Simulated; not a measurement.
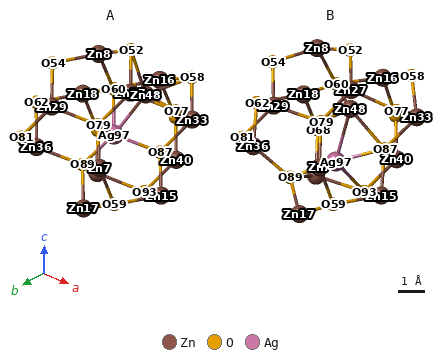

Two geometries of a defect cell of composition Zn48O48Ag, drawn at one scale. One is the start of a relaxation, the other its converged end. Style: ball-and-stick. Shown: the atoms within 4.2 Å of the atom that moves most (axes of the cell of the calculation (origin shifted)), from a free direction.

The calculation used an electronic-structure code, DFT, PBEsol, PAW, plane waves. Settings: plane-wave cutoff 420 eV; k-point mesh 1 × 1 × 1; mesh shifted by (0.25, 0.25, 0.25); collinear spin; atoms relaxed in a fixed cell; force threshold 0.03 eV/Å; at most 80 steps.

Question: Which of the two is the end point?

Answer: Structure B is the relaxed one. The atoms of the start lie slightly off their symmetric places, so part of the fall in energy undoes that. After 11 geometry steps the energy has fallen by 5.227 eV per cell of the calculation. Largest force component: 4.1 eV/Å at the start, 0.014 eV/Å at the end. The largest move is that of the Ag atom, 1.22 Å along [1 1 −1]. By element the largest moves are Ag 1.22 Å, Zn 0.84 Å, O 0.79 Å. The cell stays as it was. Near-neighbour distances that change, for instance: Ag–O 1.993 → 3.054 Å, Ag–O 3.773 → 2.719 Å, Ag–O 2.099 → 3.088 Å, O–Zn 2.089 → 2.819 Å. New bonds form, among them: O–Zn (2.52 → 1.92 Å). Bonds break, among them: Ag–O (1.99 → 3.05 Å), Ag–O (2.10 → 3.09 Å), O–Zn (2.09 → 2.82 Å). Among the angles between lasting bonds that change: O–Ag–O 112.5° → 175.5°, Zn–O–Ag 110.6° → 150.8°, Zn–Ag–O 168.9° → 128.8°. The program noted that the starting moments weren't kept.

Run time: the PBEsol relaxation behind this (97 atoms in its input) needed 18 s on one NVIDIA GB200 GPU, with 8 threads of Arm Neoverse V2. Command: `dft run in.yaml --threads 8 --pin off --max-ram 118750MiB --runs-dir r --events-out ev --progress --plain --backend cuda --devices 0, --max-vram 170GiB`. The host was shared, and the program was a development build.
